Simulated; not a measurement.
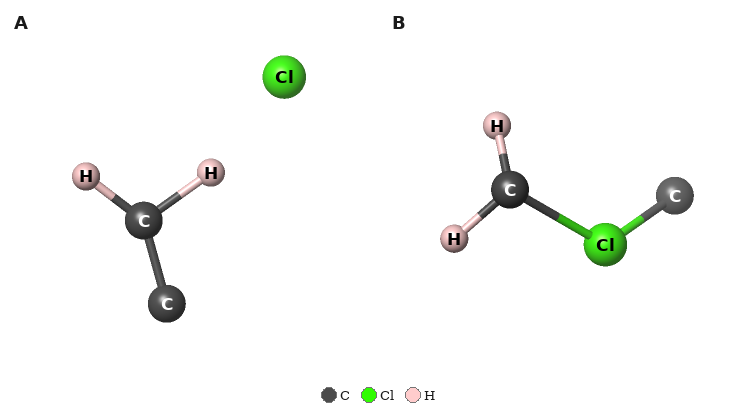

2 stationary structures of one formula. Charge −1, singlet. Geometries: PBE-D4/def2-SVPD. Electronic energies: PBE-D4/def2-SVPD, without zero-point energy. No frequency run is at hand to confirm each as a minimum.

> Which structure is the most stable?

A is lowest (Cs); B lies 133.9 kcal/mol above it (C1).

Of two timed runs behind this (inputs of 5 atoms), the shorter took 8.5 s of wall time and the longer 12 s, on 2 threads of Arm Neoverse V2. The hosts were shared, so the times are rough. The program was a development build.
